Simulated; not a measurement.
**Be3B2Se: one candidate of a structure search**

The task: take a trial cell of Be3B2Se to zero force and stress.

Computed with an electronic-structure code (DFT PBE, scalar-relativistic, plane waves, PAW, unless a step's input says otherwise).

### 1 The structure to begin with

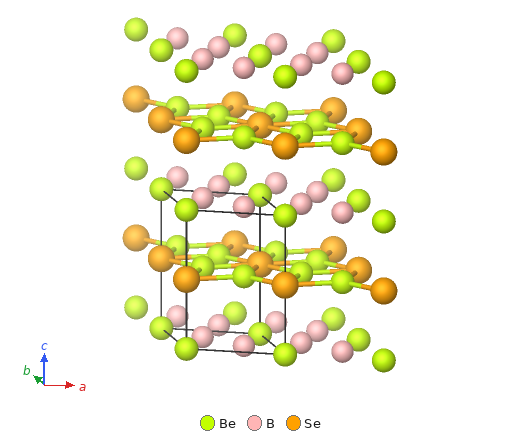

The starting structure, seen slightly off an axis (beryllium green, boron pink, selenium orange). 2×2×2 cells are drawn. Atoms on the faces are drawn again on the opposite ones.

Coordinates:

```cif
data_structure
_symmetry_space_group_name_H-M 'P6/mmm'
_symmetry_Int_Tables_number 191
_cell_length_a 4.0216
_cell_length_b 4.0216
_cell_length_c 5.5738
_cell_angle_alpha 90.000
_cell_angle_beta 90.000
_cell_angle_gamma 120.000
_cell_volume 78.07
loop_
_atom_site_label
_atom_site_type_symbol
_atom_site_symmetry_multiplicity
_atom_site_Wyckoff_symbol
_atom_site_fract_x
_atom_site_fract_y
_atom_site_fract_z
_atom_site_occupancy
Be1 Be 2 d 0.33333 0.66667 0.50000 1
Be2 Be 1 a 0.00000 0.00000 0.00000 1
B1 B 2 c 0.33333 0.66667 0.00000 1
Se1 Se 1 b 0.00000 0.00000 0.50000 1
```

Recipe of the guess: random cell by space group and Wyckoff sites (P6/mmm, No. 191). Its size is a rough estimate.

### 2 A first look at the guess

Contents of input.yaml:

```yaml
crystal:
  lattice:
    - [4.02161484, 0.0, 0.0]
    - [-2.01080742, 3.48282061, 0.0]
    - [0.0, 0.0, 5.57383145]
  atoms:
    - { symbol: Be, position: [0.33333333, 0.66666667, 0.5] }
    - { symbol: Be, position: [0.66666667, 0.33333333, 0.5] }
    - { symbol: Be, position: [0.0, 0.0, 0.0] }
    - { symbol: B, position: [0.33333333, 0.66666667, 0.0] }
    - { symbol: B, position: [0.66666667, 0.33333333, 0.0] }
    - { symbol: Se, position: [0.0, 0.0, 0.5] }
basis:
  ecutwfc: 420
kpoints:
  mp_grid: { grid: [6, 6, 4] }
hamiltonian:
  xc: pbe
scf:
  occupations: { method: gaussian, width: 0.1 }
  lower_state_search: "off"
output:
  forces: true
  stress: true
  eigenvalues: true
```

Started as:

```
dft run input.yaml --threads 1 --pin off --max-ram 2560MiB --backend cpu --events-out ev --progress --plain --runs-dir out
```

The log of the run, cut to the lines that bear on the results:

```text
Warning: RAYON_NUM_THREADS=1 ignored (pool sized by the plan → 1); use --threads N
[...]
Pseudopotentials: kind: paw
Pseudopotential: Be, paw, valence charge 2, recommended cutoff 420 eV (normal), Be.paw
Pseudopotential: B, paw, valence charge 3, recommended cutoff 420 eV (normal), B.paw
Pseudopotential: Se, paw, valence charge 16, recommended cutoff 420 eV (normal), Se.paw
Functional definition: PBE
[...]
Crystal: 6 atoms, lattice volume = 78.070 Å³
Basis set: ecut = 420 eV, 1519 PW (Γ), exchange–correlation on 54×54×80 points (8 copies of the dense FFT grid, shifted against one another)
Bands: 20, of which v1, the nominal top of the filled ones, is band 14 counted from 1 (13 counted from 0)
Symmetry: 24 space group operations
[...]
  atom   1  Be     0.00000000     0.00000000     0.00000000
  atom   2  Be    -0.00000000    -0.00000000    -0.00000000
  atom   3  Be    -0.00000000    -0.00000000     0.00000000
  atom   4  B     -0.00000000     0.00000000    -0.00000000
  atom   5  B      0.00000000    -0.00000000     0.00000000
  atom   6  Se     0.00000000     0.00000000     0.00000000
[...]
--- Stress (GPa, compression-positive) ---
      -15.746684      -0.000000      -0.000000
        0.000000     -15.746684      -0.000000
       -0.000000      -0.000000     -13.294893
  P = ⅓ Tr σ = -14.9294 GPa (-149.294 kbar)
--- Band table (eV; the first three rows and the last of 21) ---
  k-point 0: bands = ["-42.1743", "-42.1743", "-42.0463", "-42.0463", "-42.0119", "-8.4215", "-2.4457", "0.6680", "2.5013", "2.5013", "5.3711", "5.3711", "5.9408", "6.8540", "7.0241", "7.0241", "7.3326", "7.3720", "7.3720", "9.8836"]
[...]
```

Wall time 1.8 s (1 thread of AMD EPYC 7B13 (Zen 3), shared host); peak memory 0.38 GiB.

Read-out: pressure -14.9 GPa, largest force 0.00 eV/Å, gap on this mesh none (metal). A cheap, loose relaxation comes first.

[end of part 1 of 3]
